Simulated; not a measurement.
# How the lattice of WS₂ takes up heat

A single layer of WS₂ with a hexagonal cell, 3.1 Å from its lowest to its highest nuclei, with a = 3.125 Å in the plane. The phonons behind the curve were computed with LDA by linear response on a 6 × 6 × 1 mesh of wavevectors (a plane-wave cutoff of 420 eV and 12 × 12 × 1 k-points).

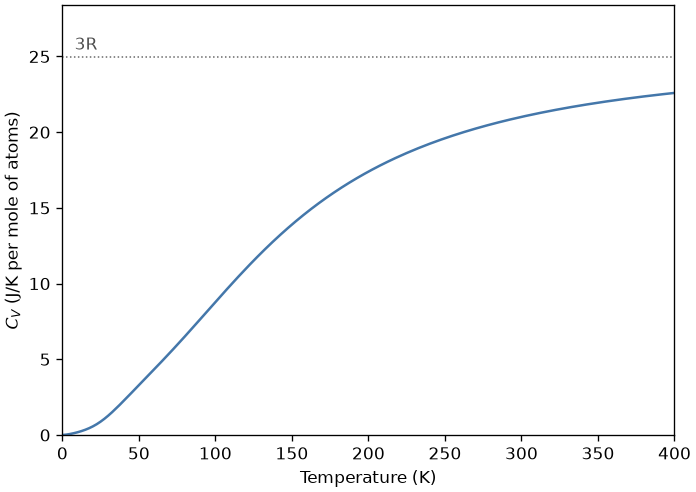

At 300 K the heat capacity is 21.0 J/K per mole of atoms, 84 % of the classical 3R = 24.9. Half of 3R is reached at 135 K and 90 % at 387 K. The highest phonon frequency is 443 cm⁻¹, which corresponds to 637 K: far below that temperature the stiffest modes are hardly excited. The calculation is harmonic and at constant volume, so a measured heat capacity at constant pressure lies somewhat higher at high temperature.

The run (DFPT phonons, LDA, WS2, 3 atoms, k-mesh 12×12×1, cutoff 420 eV, q-mesh 6×6×1) took 6 min on 8 threads of AMD EPYC 7R43 (Zen 3), shared host.
